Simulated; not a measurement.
# Calculations on BNH4

Part 1: Relaxation

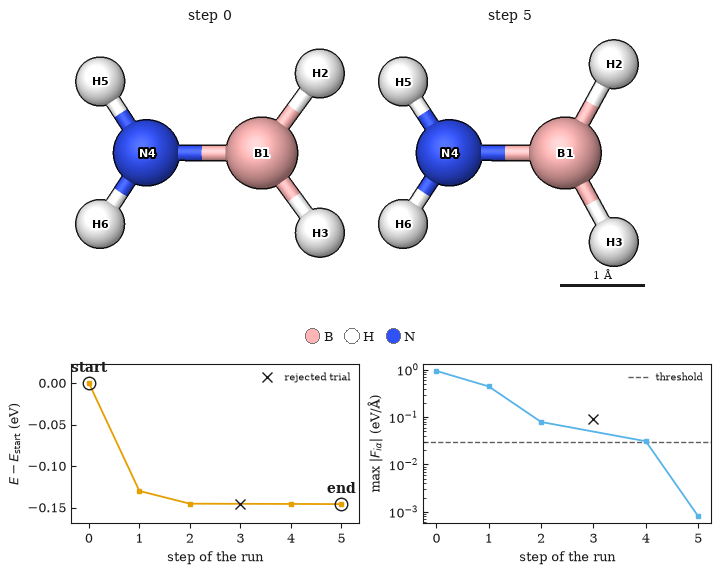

First and last geometry of a relaxation of BNH4, with the history of the run. Style: ball-and-stick. Shown face on.

The run was meant to prepare an end point of a later path (reaction) calculation, from a guessed geometry; whether the relaxed structure still is that end point isn't judged here.

The calculation used RKS PBE-D4/def2-SVPD. Set-up: no spin polarisation; force threshold 0.03 eV/Å; at most 50 steps.

Q: Read the history and describe the run.

A: It converged. The largest moves after the best rigid fit, 0.13 Å, are those of H2 and H3. By element the largest moves are H 0.13 Å, B 0.04 Å, N 0.04 Å. Some distances before and after: B1–H2 1.182 → 1.213 Å, B1–N4 1.390 → 1.396 Å. Among the angles between lasting bonds that change: H2–B1–H3 107.4° → 122.3°, H2–B1–N4 126.3° → 118.8°. Over 4 accepted moves (5 points after the start) the energy falls by 0.146 eV. The largest force component goes from 0.94 to 0.00081 eV/Å. The line search rejected the trial step at point 3 of the run, counted from 0.

Part 2: Relaxation

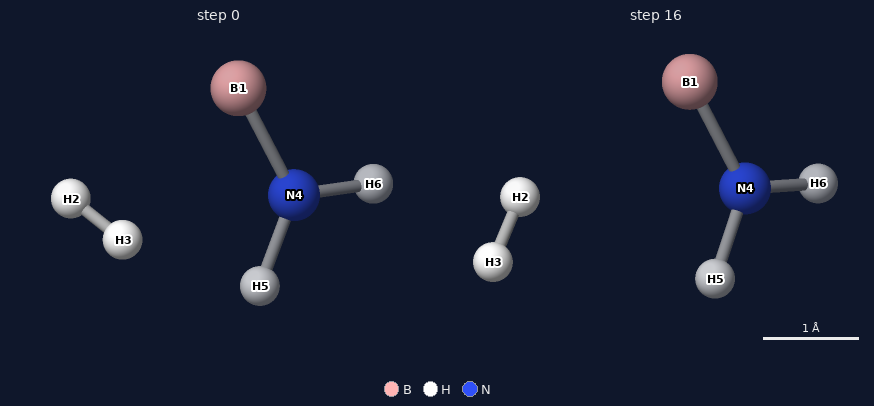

The structure of BNH$_{4}$ before (left) and after (right) a relaxation, at one scale.

The picture is a ball-and-stick view, seen from a free direction.

The run was meant to prepare an end point of a later path (reaction) calculation, from a guessed geometry; whether the relaxed structure still is that end point isn't judged here.

Method: RKS PBE-D4/def2-SVPD.

The input:
```yaml
crystal:
  periodic: [false, false, false]
  atoms:
    - { symbol: B, position_ang: [-0.753736, 1.026112, 0.208119] }
    - { symbol: H, position_ang: [1.052656, -0.339238, 0.971783] }
    - { symbol: H, position_ang: [1.163452, -0.410952, 0.261618] }
    - { symbol: "N", position_ang: [-1.226322, 0.136758, -0.756307] }
    - { symbol: H, position_ang: [-0.896254, -0.815354, -0.924356] }
    - { symbol: H, position_ang: [-2.041696, 0.402674, -1.320757] }
basis:
  gaussian: { orbitals: def2-SVPD }
hamiltonian:
  xc: pbe
  dispersion: d4
relax:
  f_tol: 0.03
  max_steps: 50
```

Launched with:
```bash
dft run input.yaml --threads 1 --pin off --max-ram 2048MiB --backend cpu --events-out ev --progress --plain --runs-dir out
```

Q: What changed between the two?

A: The energy falls by 3.94 kcal/mol in 13 accepted moves (16 points after the start). The largest force component goes from 1.7 to 0.029 eV/Å. The line search rejected the trial steps at points 7, 9, 14 of the run, counted from 0. The forces were under the threshold at step 6 (counted from 0), but the run went on from there. The largest move after the best rigid fit is that of H3, 0.78 Å. Largest moves by element: H 0.78 Å, B 0.23 Å, N 0.21 Å. Some distances before and after: H2–H3 0.722 → 0.772 Å, B1–N4 1.394 → 1.384 Å. Among the angles between lasting bonds that change: B1–N4–H5 126.8° → 122.4°, B1–N4–H6 119.0° → 122.8°. Cost: 18 s on 1 thread of Arm Neoverse V2, with other jobs on the host, peak memory 0.11 GiB.

Limits of the set-up: the start holds two separate molecules, 2.4 Å apart at their closest, whose relative position is a soft coordinate.

Part 3: Path

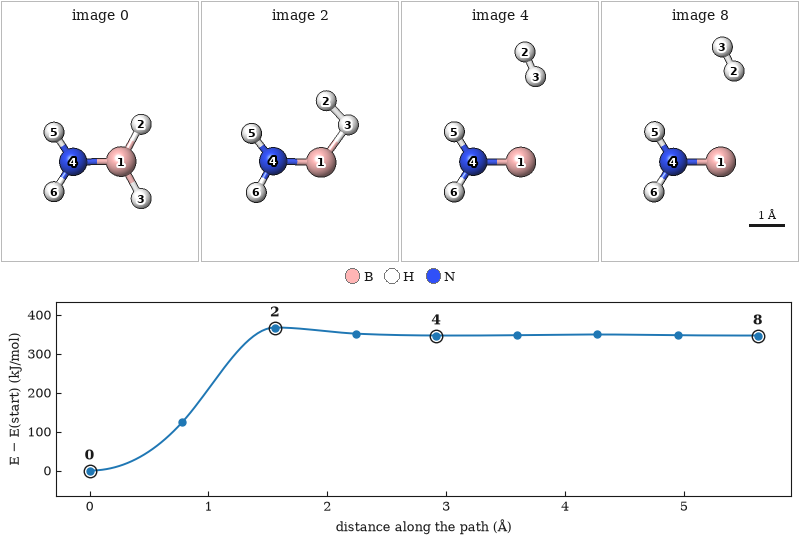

A search for the minimum-energy path of BNH4 by the nudged elastic band. Images are numbered from 0 (start) to 8 (end). Style: ball-and-stick. Shown at a tilt.

Method: RKS PBE-D4/def2-SVPD.

Input
```yaml
crystal:
  periodic: [false, false, false]
  atoms:
    - { symbol: B, position_ang: [0.146792, -3.7e-05, 0.084764] }
    - { symbol: H, position_ang: [0.189633, -0.518088, 1.181104] }
    - { symbol: H, position_ang: [1.117712, 0.518103, -0.426138] }
    - { symbol: "N", position_ang: [-1.062381, -4.6e-05, -0.613437] }
    - { symbol: H, position_ang: [-1.918624, -0.415084, -0.249166] }
    - { symbol: H, position_ang: [-1.175033, 0.415152, -1.537026] }
basis:
  gaussian: { orbitals: def2-SVPD }
hamiltonian:
  xc: pbe
  dispersion: d4
neb:
  order_check: false
  images: 7
  f_tol: 0.05
  max_iterations: 60
  final_atoms:
    - { symbol: B, position_ang: [-0.00359998, 0.62211022, -1.27534032] }
    - { symbol: H, position_ang: [1.12900318, -0.14896011, 0.96133012] }
    - { symbol: H, position_ang: [1.01882921, -0.51111447, 1.63471224] }
    - { symbol: "N", position_ang: [-1.27643074, 0.13899367, -1.0284505] }
    - { symbol: H, position_ang: [-1.51970706, -0.34951715, -0.1619129] }
    - { symbol: H, position_ang: [-2.04999561, 0.24848784, -1.69023765] }
  initial_path:
    images:
      - { positions_ang: [[0.146792, -3.7e-05, 0.084764], [0.189633, -0.518088, 1.181104], [1.117712, 0.518103, -0.426138], [-1.062381, -4.6e-05, -0.613437], [-1.918624, -0.415084, -0.249166], [-1.175033, 0.415152, -1.537026]] }
      - { positions_ang: [[0.11009183, -2.908e-05, 0.06357673], [0.36018845, -0.36949568, 1.15580898], [1.18105552, 0.3695022, -0.26578394], [-1.13235663, -3.331e-05, -0.65383492], [-1.95658116, -0.49721209, -0.33032931], [-1.26429901, 0.49726795, -1.52933654]] }
      - { positions_ang: [[0.07339166, -2.116e-05, 0.04238946], [0.5307439, -0.22090336, 1.13051395], [1.24439904, 0.2209014, -0.10542988], [-1.20233225, -2.061e-05, -0.69423284], [-1.99453831, -0.57934017, -0.41149261], [-1.35356503, 0.5793839, -1.52164708]] }
      - { positions_ang: [[0.03669149, -1.323e-05, 0.02120219], [0.70129935, -0.07231104, 1.10521893], [1.30774255, 0.0723006, 0.05492418], [-1.27230788, -7.92e-06, -0.73463076], [-2.03249547, -0.66146826, -0.49265592], [-1.44283104, 0.66149985, -1.51395763]] }
      - { positions_ang: [[-8.69e-06, -5.31e-06, 1.492e-05], [0.87185481, 0.07628128, 1.07992391], [1.37108607, -0.0763002, 0.21527824], [-1.34228351, 4.77e-06, -0.77502868], [-2.07045263, -0.74359634, -0.57381922], [-1.53209706, 0.7436158, -1.50626817]] }
      - { positions_ang: [[-0.00090651, 0.15552357, -0.31882389], [0.9361419, 0.01997093, 1.05027546], [1.28302185, -0.18500377, 0.57013674], [-1.32582032, 0.034752, -0.83838414], [-1.93276623, -0.64507655, -0.47084264], [-1.66157169, 0.61983381, -1.55226054]] }
      - { positions_ang: [[-0.00180433, 0.31105246, -0.6376627], [1.00042899, -0.03633941, 1.02062702], [1.19495764, -0.29370733, 0.92499524], [-1.30935712, 0.06949922, -0.90173959], [-1.79507984, -0.54655675, -0.36786606], [-1.79104633, 0.49605182, -1.59825291]] }
      - { positions_ang: [[-0.00270215, 0.46658134, -0.95650151], [1.06471609, -0.09264976, 0.99097857], [1.10689342, -0.4024109, 1.27985374], [-1.29289393, 0.10424645, -0.96509505], [-1.65739345, -0.44803695, -0.26488948], [-1.92052097, 0.37226983, -1.64424528]] }
      - { positions_ang: [[-0.00359998, 0.62211022, -1.27534032], [1.12900318, -0.14896011, 0.96133012], [1.01882921, -0.51111447, 1.63471224], [-1.27643074, 0.13899367, -1.0284505], [-1.51970706, -0.34951715, -0.1619129], [-2.04999561, 0.24848784, -1.69023765]] }
```

Command:
```bash
dft run input.yaml --threads 1 --pin off --max-ram 2048MiB --backend cpu --events-out ev --progress --plain --runs-dir out
```

Question: Read off the barrier and say what moves.

Answer: The path has more than one stage, and so few images may leave a stage unresolved. Breaking: B1–H2 (1.21 → 1.77 at the top → 2.62 Å), B1–H3 (1.21 → 1.33 at the top → 3.29 Å). Forming: H2–H3 (2.13 → 0.95 at the top → 0.77 Å). The energy climbs by 367.5 kJ/mol to image 2 and then falls by 20.6 kJ/mol, so the end point sits at +346.9 kJ/mol. The band converged in 29 iterations. The largest component of the band force went from 72 to 0.046 eV/Å. The climbing image converged on the top of the path. Its vibrational analysis gives one imaginary mode (710i cm⁻¹), as a transition state must have.
